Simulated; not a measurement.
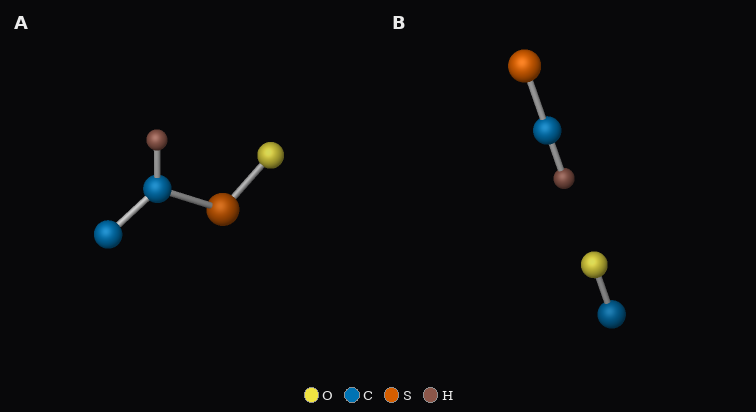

2 stationary structures of one formula. State: charge +1, singlet. Geometries: PBE0-D4/def2-TZVP. Electronic energies: r2SCAN-D4/def2-TZVPP, without zero-point energy. No frequency run is at hand to confirm each as a minimum.

Which is lowest in energy, and by how much?

Answer. B is lowest (C∞v); A lies 364.8 kJ/mol above it (Cs).

Give E(B) − E(A) in kJ/mol at these levels too: r2SCAN-D4/def2-TZVPP; PBE0-D4/def2-TZVP; ωB97M-V/def2-TZVPP; PBE0-D4/def2-TZVPP; PBE-D4/def2-TZVPP; B3LYP-D4/def2-TZVPP; RHF-CCSD(T) (frozen core)/def2-TZVPP.

```tsv
level	E(B) − E(A) (kJ/mol)
r2SCAN-D4/def2-TZVPP	−364.8
PBE0-D4/def2-TZVP	−374.9
ωB97M-V/def2-TZVPP	−408.2
PBE0-D4/def2-TZVPP	−374.8
PBE-D4/def2-TZVPP	−348.5
B3LYP-D4/def2-TZVPP	−389.1
RHF-CCSD(T) (frozen core)/def2-TZVPP	−433.3
```

Time and hardware: 14 timed runs behind this (inputs of 5 atoms) needed 1.1 to 38 s of wall time each (median 2.6 s), on 2 threads of Arm Neoverse V1. The hosts were shared with other jobs. The program was a development build.
